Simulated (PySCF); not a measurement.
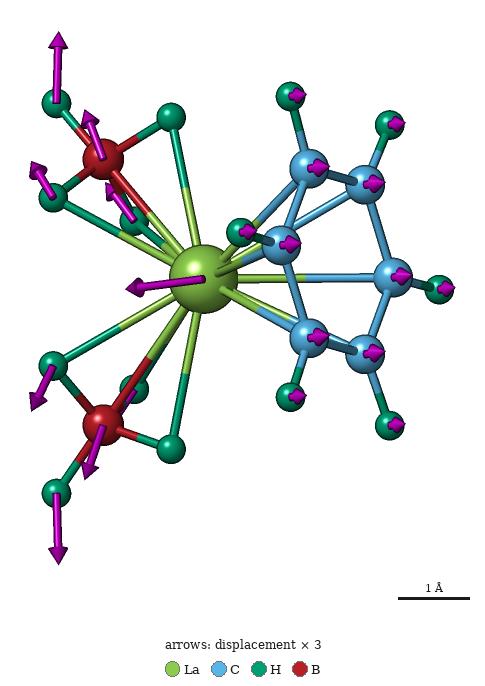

This is a relaxation of C₆H₁₄B₂La (charge +1). The starting structure is drawn; purple arrows show the displacements, magnified 3 times. The two geometries are superimposed by the best rigid fit.

A ball-and-stick model, seen at a tilt.

These are results of RKS B3LYP, La lcecp-1-SVP with ECP46, C def2-SVP, H def2-SVP, B def2-SVP; non-relativistic Hamiltonian with scalar-relativistic core potentials; density fitting (PySCF 2.14.0), not measurements. Settings: symmetry kept (C2v).

> Describe the change and its energy.

The largest move after the best rigid fit is that of the La atom, 0.45 Å. By element the largest moves are La 0.45 Å, H 0.35 Å, B 0.28 Å, C 0.12 Å. Near-neighbour distances that change, for instance: C–La 2.680 → 3.175 Å, H–La 2.453 → 2.333 Å, H–La 2.453 → 2.392 Å, B–H 1.250 → 1.264 Å. Bond angles that change, for instance: La–C–H 124.4° → 117.6°, H–B–H 109.5° → 103.3°, La–B–H 70.6° → 65.1°. After 17 geometry steps the energy has fallen by 149.6 kJ/mol. Largest force component: 6.9 eV/Å at the start, 0.0089 eV/Å at the end. The run took 3.8 min on 4 threads of Arm Neoverse V2, with other jobs on the host, peak memory 3.2 GiB.
